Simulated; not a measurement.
# Lattice dynamics of KBr (model cell, started as wurtzite), part 2 of 3

Aim: the vibrations of KBr (model cell, started as wurtzite), their spectra, and whether the structure is stable.

DFT LDA, scalar-relativistic, plane waves, PAW.

So far: Starting point; Bringing the structure to rest. The relaxed cell has a = 5.423, c = 6.324 Å (conventional setting).

The structure was built from a prototype and need not be the compound's stable phase.

## 3. Relaxation

The relaxation is repeated from its end on the same settings, as a check that it has come to rest.

input.yaml reads:

```yaml
crystal:
  lattice:
    - [5.4228655937, -3.0534e-06, 0.0]
    - [-2.7114301525, 4.6963408921, 0.0]
    - [0.0, 0.0, 6.323852003]
  atoms:
    - { symbol: K, position: [0.3333333333, 0.6666666667, -0.0625067647] }
    - { symbol: K, position: [0.6666666667, 0.3333333333, 0.4374932353] }
    - { symbol: Br, position: [0.3333333333, 0.6666666667, 0.4375067647] }
    - { symbol: Br, position: [0.6666666667, 0.3333333333, 0.9375067647] }
kpoints:
  mp_grid: { grid: [6, 6, 4] }
hamiltonian:
  xc: lda
scf:
  occupations: { method: gaussian, width: 0.02 }
output:
  forces: true
  stress: true
  eigenvalues: true
relax:
  adjacent_minimum: "off"
  f_tol: 0.005
  max_steps: 80
  cell: { stress_tol: 0.05 }
```

On the command line:

```sh
$ dft run input.yaml --threads 4 --pin off --max-ram 7168MiB --backend cpu --events-out ev --progress --plain --runs-dir out
```

Numbers of over 12 decimals in the logs are rounded to 6 here.

Log:

```text
[...]
Crystal: 4 atoms, lattice volume = 161.053 Å³
Basis set: ecut = 420 eV, 3099 PW (Γ)
Bands: 20, of which v1, the nominal top of the filled ones, is band 16 counted from 1 (15 counted from 0)
Symmetry: 24 space group operations
[...]
k-points: 21 of 144
[...]
--- Relaxed structure (1 steps of the walk, 1 accepted, 1 SCFs on fresh bases) ---
[...]
cell:  # Å, volume = 161.0534 Å³
    - [5.422866, -3.0534161842383925e-6, 0.0]
    - [-2.711430, 4.696341, 0.0]
    - [0.0, 0.0, 6.323852003]
  atoms:
    - { symbol: K, position: [0.333333, 0.666667, -0.062500] }
    - { symbol: K, position: [0.666667, 0.333333, 0.4375] }
    - { symbol: Br, position: [0.333333, 0.666667, 0.437500] }
    - { symbol: Br, position: [0.666667, 0.333333, 0.9375] }
[key lines of the parts left out:]
SCF converged after 4 iterations
Free energy (F): -8386.956905 eV
Fermi energy:    2.069491 eV
P = ⅓ Tr σ = -0.0004 GPa (-0.004 kbar)
```

It took 1.5 s on 4 threads of Intel Xeon Platinum 8488C (Sapphire Rapids), shared host; peak memory 0.5 GiB.

Little changed from the start: no atom moved by 0.005 Å and no cell edge by 0.1 %.

This step gave:

* pressure: -4.08e-4 GPa

In this step the volume went from 40.26 to 40.26 Å³/atom.

## 4. Tight relaxation

Phonons need a cell at rest on their own settings, so the relaxation is repeated with tight tolerances on forces and stress, using the mesh and the filling of the phonon run that follows.

input.yaml reads:

```yaml
crystal:
  lattice:
    - [5.4228655937, -3.0534e-06, 0.0]
    - [-2.7114301525, 4.6963408921, 0.0]
    - [0.0, 0.0, 6.323852003]
  atoms:
    - { symbol: K, position: [0.3333333333, 0.6666666667, -0.0625] }
    - { symbol: K, position: [0.6666666667, 0.3333333333, 0.4375] }
    - { symbol: Br, position: [0.3333333333, 0.6666666667, 0.4375] }
    - { symbol: Br, position: [0.6666666667, 0.3333333333, 0.9375] }
kpoints:
  mp_grid: { grid: [6, 6, 4] }
hamiltonian:
  xc: lda
scf:
  occupations: { method: fixed }
output:
  forces: true
  stress: true
  eigenvalues: true
relax:
  adjacent_minimum: "off"
  f_tol: 0.001
  max_steps: 60
  cell: { stress_tol: 0.01 }
```

Log:

```text
[...]
Crystal: 4 atoms, lattice volume = 161.053 Å³
Basis set: ecut = 420 eV, 3099 PW (Γ)
Bands: 20, of which v1, the nominal top of the filled ones, is band 16 counted from 1 (15 counted from 0)
Symmetry: 24 space group operations
[...]
k-points: 21 of 144
[...]
--- Relaxed structure (2 steps of the walk, 2 accepted, 1 SCFs on fresh bases) ---
[...]
cell:  # Å, volume = 161.0549 Å³
    - [5.423328, -3.0536768116448465e-6, 0.0]
    - [-2.711662, 4.696742, 0.0]
    - [0.0, 0.0, 6.322829]
  atoms:
    - { symbol: K, position: [0.333333, 0.666667, -0.062500] }
    - { symbol: K, position: [0.666667, 0.333333, 0.437500] }
    - { symbol: Br, position: [0.333333, 0.666667, 0.437500] }
    - { symbol: Br, position: [0.666667, 0.333333, 0.937500] }
[key lines of the parts left out:]
SCF converged after 7 iterations
Free energy (F): -8386.956907 eV
Fermi energy:    0.072526 eV
P = ⅓ Tr σ = 0.0000 GPa (0.000 kbar)
```

Wall time 2.2 s (4 threads); peak memory 0.5 GiB; 7.8 s of CPU time.

Little changed from the start: no atom moved by 0.005 Å and no cell edge by 0.1 %.

This step gave:

| Property | Result |
| --- | --- |
| pressure | 3.49e-5 GPa |

The forces vanish by symmetry and the pressure is 0.000 GPa, within the tolerances set. The cell now holds 40.26 Å³/atom. Within 0.01 Å the structure now has space group P6_3/mmc, not the P6_3mc of the start.

## 5. Zone-centre response

The zone centre comes first: it holds the modes that light can see, as far as symmetry allows. The response to a homogeneous field gives the Born charges and the dielectric tensor, and its change with displacement the Raman tensors.

input.yaml reads:

```yaml
crystal:
  lattice:
    - [5.4233284678, -3.0537e-06, 0.0]
    - [-2.7116615893, 4.696741753, 0.0]
    - [0.0, 0.0, 6.3228290856]
  atoms:
    - { symbol: K, position: [0.3333333333, 0.6666666667, -0.0625] }
    - { symbol: K, position: [0.6666666667, 0.3333333333, 0.4375] }
    - { symbol: Br, position: [0.3333333333, 0.6666666667, 0.4375] }
    - { symbol: Br, position: [0.6666666667, 0.3333333333, 0.9375] }
kpoints:
  mp_grid: { grid: [6, 6, 4] }
hamiltonian:
  xc: lda
scf:
  occupations: { method: fixed }
output:
  eigenvalues: true
phonons:
  method: dfpt
  dielectric: true
  rigid_motions: translations
  raman: true
```

Log:

```text
[...]
Crystal: 4 atoms, lattice volume = 161.055 Å³
Basis set: ecut = 420 eV, 3099 PW (Γ), exchange–correlation on 80×80×96 points (8 copies of the dense FFT grid, shifted against one another)
Bands: 20, of which v1, the nominal top of the filled ones, is band 16 counted from 1 (15 counted from 0)
Symmetry: 24 space group operations
k-points: 47 of 144 (irreducible under 2 space group operations, time reversal used)
[...]
SCF iter   1: F=—  HF=-8386.960944 eV  |F-HF|=—  |Δ(HF+E_count)|=         —  Δρ=4.27e-3  dr2=1.51e-2  ethr=1.77e-3  ⟨swp⟩=5.7  Hψ=4259  notcnv=0  defer=78
[...]
SCF iter   8: F=-8386.956906 eV  HF=-8386.956906 eV  |F-HF|=5.46e-12  |Δ(HF+E_count)|=  5.62e-10  Δρ=8.98e-8  dr2=1.78e-11  ethr=1.00e-12  ⟨swp⟩=11.4  Hψ=7049  notcnv=0
SCF 1 converged in 8 iterations: F = -8386.956906 eV  dr2 = 1.78e-11
[...]
DFPT response loops at Γ: preconditioner auto → none (the input reference at scf.mixing.eps_inf says where Resta's filter doesn't serve); β = 0.50; Broyden in place of MSR1
── the response to a field inside a basis, on 6×6×4 k-points: an SCF that follows is theirs, and a resumed run solves both again ──
Bands: 17, of which v1, the nominal top of the filled ones, is band 16 counted from 1 (15 counted from 0)
k-points: 24 of 144 (irreducible under 8 space group operations)
[...]
Eigensolver: Dense (24 Hₖ)
SCF iter   1: F=—  HF=-8386.954605 eV  |F-HF|=—  |Δ(HF+E_count)|=         —  Δρ=3.64e-5  dr2=4.74e-7  ethr=1.00e-1
[...]
SCF iter   4: F=-8386.954606 eV  HF=-8386.954606 eV  |F-HF|=4.73e-11  |Δ(HF+E_count)|=  5.11e-10  Δρ=2.10e-7  dr2=4.79e-11  ethr=2.65e-12
SCF 1 converged in 4 iterations: F = -8386.954606 eV  dr2 = 4.79e-11
[...]
SCF converged after 8 iterations
Free energy (F): -8386.956906 eV
[...]
Internal energy: -8386.956906 eV  (E = F + TS)
E sigma→0 (E₀):  -8386.956906 eV
Fermi energy:    0.072529 eV
[...]
--- Band table (eV; the first three rows and the last of 47) ---
  k-point 0: bands = [... 12 lower, -0.5323, -0.3184, -0.3184, 0.0725, 4.0665, 7.1589, 7.2365, 7.2365]
  k-point 1: bands = [... 12 lower, -0.5137, -0.3641, -0.3641, -0.2955, 4.5118, 6.5076, 7.5993, 7.5993]
  k-point 2: bands = [... 12 lower, -0.4523, -0.4523, -0.4523, -0.4523, 5.4282, 5.4282, 8.4127, 8.4127]
  k-point 46: bands = [... 12 lower, -0.5615, -0.3758, -0.2295, -0.2156, 5.8551, 6.2366, 6.9939, 7.6650]
--- Phonons (Γ-DFPT): 4 representative perturbations + reference, on 47 of 144 k-points (Σ response iterations 12) ---
  k mesh reduced under 2 symmetry operations, with k and −k counted as one. Each operation leaves every solved perturbation unchanged. A smaller set is not considered because the run solves the response to a homogeneous field
  ASR residual: 6.111e-5 → 0.000e0 eV/Å²; symmetrization residual: 3.714e-5 eV/Å²
  ASR residual per site (eV/Å²): 3.31e-5 3.31e-5 6.11e-5 6.11e-5
  Γ frequencies (cm⁻¹): 0.00 0.00 0.00 40.82 40.82 65.15 132.52 132.52 134.23 134.23 136.05 146.66
  ε∞ (high-frequency dielectric tensor):
        2.284252     0.000000     0.000000
        0.000000     2.284252     0.000000
        0.000000     0.000000     2.440441
  ε⁰ (static dielectric tensor: ions relaxed, cell fixed):
        3.570558     0.000000     0.000000
        0.000000     3.570558     0.000000
        0.000000     0.000000     4.062370
  ε⁰ − ε∞ (ionic part):
        1.286306     0.000000     0.000000
        0.000000     1.286306     0.000000
        0.000000     0.000000     1.621930
  softest optical mode at Γ: 40.82 cm⁻¹; the repairs (sum rule, projections) moved no ω² at Γ by more than (1.82 cm⁻¹)²
  Born effective charges Z* (e; rows j = field, columns β = displacement):
    site 0:
         0.98511    0.00000    0.00000
        -0.00000    0.98511    0.00000
         0.00000    0.00000    1.13569
    site 1:
         0.98511    0.00000    0.00000
        -0.00000    0.98511    0.00000
         0.00000    0.00000    1.13569
    site 2:
        -0.98511   -0.00000    0.00000
         0.00000   -0.98511    0.00000
         0.00000    0.00000   -1.13569
    site 3:
        -0.98511   -0.00000    0.00000
         0.00000   -0.98511    0.00000
         0.00000    0.00000   -1.13569
  Z* charge neutrality: 6.396e-4 e pre-enforcement
  solved inside a basis spanned on kpoints, on 6×6×4 k-points: ε∞ is read to err by 6.0e-3, Z* by 1.0e-2 e (field_mesh: kpoints solves on kpoints); Z* is corrected for what the basis lacks
  Raman tensors (in the event stream and the table raman_tensors.tsv): an entry may err by 1.1e-3 Å², one of the second-order susceptibility by 8.8e-21 pm/V (basis, points and sum rule); their sum over the sites missed zero by 4.441e-16 Å² ahead of its enforcement
  optical modes at Γ without the LO–TO term, one row a degenerate level:
      ω (cm⁻¹)  modes    IR ((D/Å)²/amu)  static Raman (Å⁴/amu)  depolarisation
         40.82      2             0.0000                 0.3126           0.750
         65.15      1             0.0000                 0.0000               —
        132.52      2             3.4113                 0.0000               —
        134.23      2             0.0000                 3.8125           0.750
        136.05      1             2.2669                 0.0000               —
        146.66      1             0.0000                 0.0000               —
  optical modes at Γ + LO–TO along q̂ = [1.0000, 0.0000, 0.0000]:
      ω (cm⁻¹)  modes    IR ((D/Å)²/amu)  static Raman (Å⁴/amu)  depolarisation
         40.82      2             0.0000                 0.3126           0.750
         65.15      1             0.0000                 0.0000               —
        132.52      1             1.7056                 0.0000               —
        134.23      2             0.0000                 3.8125           0.750
        136.05      1             2.2669                 0.0000               —
        146.66      1             0.0000                 0.0000               —
        165.68      1             1.7056                 0.0000               —
  optical modes at Γ + LO–TO along q̂ = [0.0000, 1.0000, 0.0000]:
      ω (cm⁻¹)  modes    IR ((D/Å)²/amu)  static Raman (Å⁴/amu)  depolarisation
         40.82      2             0.0000                 0.3126           0.750
         65.15      1             0.0000                 0.0000               —
        132.52      1             1.7056                 0.0000               —
        134.23      2             0.0000                 3.8125           0.750
        136.05      1             2.2669                 0.0000               —
        146.66      1             0.0000                 0.0000               —
        165.68      1             1.7056                 0.0000               —
  optical modes at Γ + LO–TO along q̂ = [0.0000, 0.0000, 1.0000]:
      ω (cm⁻¹)  modes    IR ((D/Å)²/amu)  static Raman (Å⁴/amu)  depolarisation
         40.82      2             0.0000                 0.3126           0.750
         65.15      1             0.0000                 0.0000               —
        132.52      2             3.4113                 0.0000               —
        134.23      2             0.0000                 3.8125           0.750
        146.66      1             0.0000                 0.0000               —
        175.53      1             2.2669                 0.0000               —
```

The job ended after 67 s (4 threads; peak memory 1.5 GiB; 4.3 min of CPU time).

Reading the cycles: dr2 is the Hartree energy of the density residual (eV), the measure of convergence; HF is the Harris–Foulkes estimate of the energy, which meets the free energy F at convergence.

This step gave:

```yaml
sum_rule_residual_before_enforcement: 6.11e-5 eV/Å²
miss_of_the_charge_sum_rule: 6.40e-4 e
estimated_error_of_the_dielectric_tensor: 0.006023
estimated_error_of_the_born_charges: 0.01018 e
point_group: 6/mmm
highest_optical_mode_at_the_zone_centre_no_lo_to_term: 146.7 cm⁻¹
lowest_optical_zone_centre_mode: 40.82 cm⁻¹
mean_high_frequency_dielectric_constant: 2.336
largest_born_charge_third_of_the_trace: 1.035 e
mean_static_dielectric_constant: 3.735
top_of_the_zone_centre_spectrum_with_the_field: 175.5 cm⁻¹
```

Without the LO-TO term. Patterns of degenerate modes are one choice out of their space. The modes at Γ (shares of kinetic energy by element, %):

| mode | frequency (cm⁻¹) | symmetry | K % | Br % |
| --- | --- | --- | --- | --- |
| 1 | 0.0 | acoustic | 33 | 67 |
| 2 | 0.0 | acoustic | 33 | 67 |
| 3 | 0.0 | acoustic | 33 | 67 |
| 4 | 40.8 | E2g | 29 | 71 |
| 5 | 40.8 | E2g | 29 | 71 |
| 6 | 65.2 | B1g | 24 | 76 |
| 7 | 132.5 | E1u | 67 | 33 |
| 8 | 132.5 | E1u | 67 | 33 |
| 9 | 134.2 | E2g | 71 | 29 |
| 10 | 134.2 | E2g | 71 | 29 |
| 11 | 136.1 | A2u | 67 | 33 |
| 12 | 146.7 | B1g | 76 | 24 |

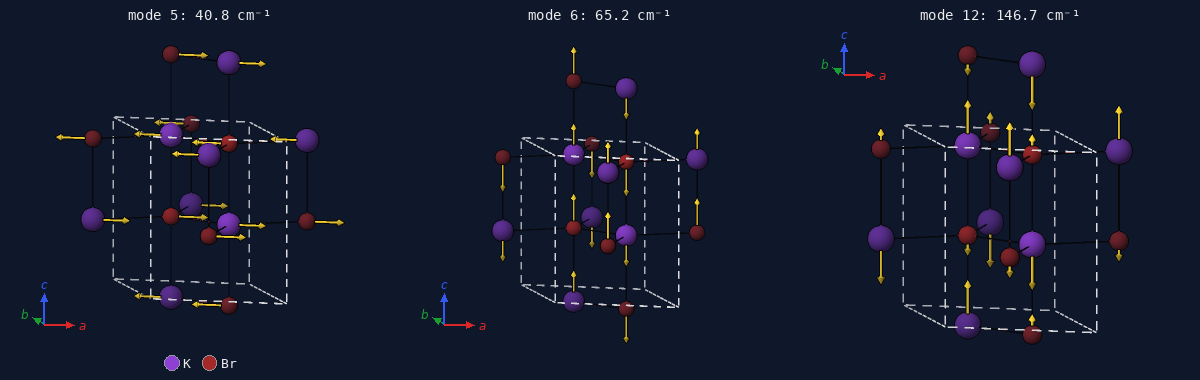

Displacement patterns of modes 5, 6 and 12 at Γ; arrows are exaggerated. Some periodic images of atoms are drawn too.

Optical modes at the zone centre, without and with the macroscopic field of the longitudinal modes; each column is sorted by frequency, so a row need not hold one and the same mode. Modes with and without the field, by row:

| rank among optical modes | no field (cm⁻¹) | q along (1, 0, 0) (cm⁻¹) | q along (0, 0, 1) (cm⁻¹) |
| --- | --- | --- | --- |
| 1 | 40.8 | 40.8 | 40.8 |
| 2 | 40.8 | 40.8 | 40.8 |
| 3 | 65.2 | 65.2 | 65.2 |
| 4 | 132.5 | 132.5 | 132.5 |
| 5 | 132.5 | 134.2 | 132.5 |
| 6 | 134.2 | 134.2 | 134.2 |
| 7 | 134.2 | 136.1 | 134.2 |
| 8 | 136.1 | 146.7 | 146.7 |
| 9 | 146.7 | 165.7 | 175.5 |

Born charge (rows field, columns displacement) (e), principal values of the symmetric part by kind of site:

| atom | atoms with these values | low | middle | high | mean |
| --- | --- | --- | --- | --- | --- |
| K1 | 2 | 0.99 | 0.99 | 1.14 | 1.04 |
| Br3 | 2 | -1.14 | -0.99 | -0.99 | -1.04 |

In full for K1:

```
0.99 0.00 0.00
0.00 0.99 0.00
0.00 0.00 1.14
```

High-frequency dielectric tensor:

```
2.28 0.00 0.00
0.00 2.28 0.00
0.00 0.00 2.44
```

Static dielectric tensor (ions relaxed, fixed cell):

```
3.57 0.00 0.00
0.00 3.57 0.00
0.00 0.00 4.06
```

Transverse modes. Infrared lines, with heights relative to the strongest:

| position (cm⁻¹) | label | relative intensity |
| --- | --- | --- |
| 41 | E2g | 0.0 |
| 65 | B1g | 0.0 |
| 132 | E1u | 100 |
| 134 | E2g | 0.0 |
| 136 | A2u | 66 |
| 147 | B1g | 0.0 |

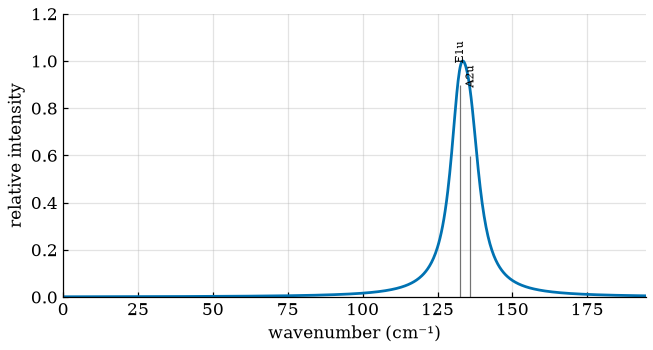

The infrared spectrum, broadened with Lorentzians of width 8 cm⁻¹; bars mark the lines.

Activity x (w_L - w)^4 (n + 1)/w, 532 nm, 300 K; modes without the macroscopic field alone. Lines of the Raman spectrum (strongest = 100):

| position (cm⁻¹) | label | relative intensity |
| --- | --- | --- |
| 41 | E2g | 73 |
| 65 | B1g | 0.0 |
| 132 | E1u | 0.0 |
| 134 | E2g | 100 |
| 136 | A2u | 0.0 |
| 147 | B1g | 0.0 |

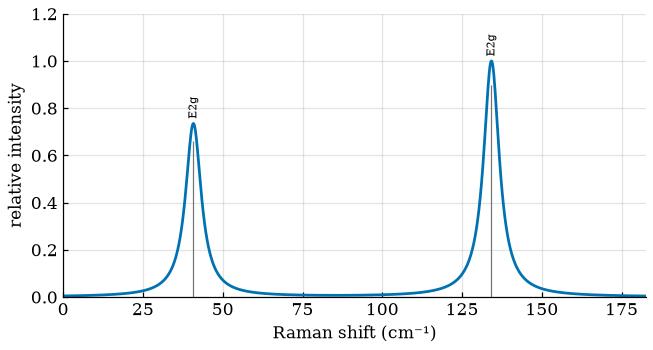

The Raman spectrum, broadened with Lorentzians of width 6 cm⁻¹; bars mark the lines.

Before it was imposed, the acoustic sum rule was missed by 6.1e-5 eV/Å² and the charge sum rule by 6.4e-4 e. Small misses are needed for a sound result but don't prove that mesh and cutoff are converged. The lowest optical mode is real, 40.8 cm⁻¹.

(Part 2 of 3 ends here.)

[Logs are printed without paths, hosts, clocks, repeated set-up lines and the standing remarks that a program may print on its own settings, such as how far it seeks lower states.]

[Hosts, paths, dates, database ids (printed as entryN), source tags and the programs' standing remarks are cut or masked in the printed files.]
